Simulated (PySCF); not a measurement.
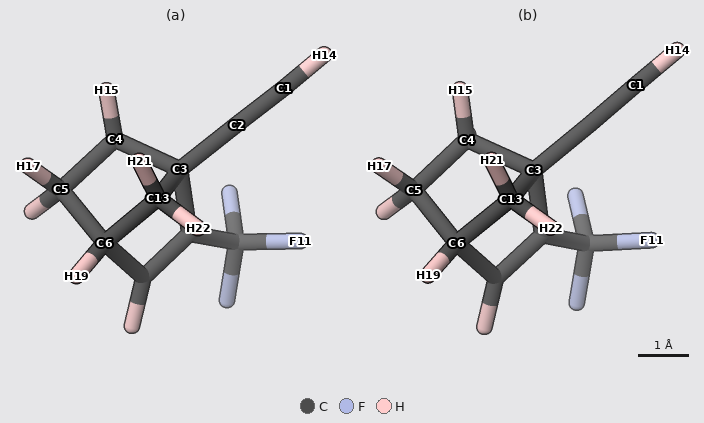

The structure of C₁₀H₉F₃ before (left) and after (right) a relaxation, at one scale.

Style: stick. Shown at a tilt.

The start comes from GFN2-xTB. Its atoms were then displaced at random by about 0.01 Å.

All numbers below come from PBE0-D3(BJ)/def2-SVP geometry optimisation, gas phase (PySCF 2.14.0, density-fitted response routines). 

Q: Describe what moved and what it gained.

A: The atom that moves furthest after the best rigid fit is an F atom (0.13 Å). By element the largest moves are F 0.13 Å, C 0.12 Å, H 0.12 Å. Near-neighbour distances that change, for instance: C–H 1.055 → 1.098 Å, C–C 1.527 → 1.568 Å, C–H 1.073 → 1.101 Å, C–C 1.465 → 1.489 Å. Bond angles that change, for instance: C–C–H 176.0° → 179.2°, C–C–H 108.9° → 112.0°, C–C–H 129.2° → 126.2°. After 7 geometry steps the energy has fallen by 21.3 kJ/mol.

Timing: the PBE0-D3(BJ)/def2-SVP geometry optimisation behind this (22 atoms in its input) took 89 s of wall time on 2 threads of AMD EPYC 9R45, with a peak memory of 1.3 GiB. The host was shared with other jobs.
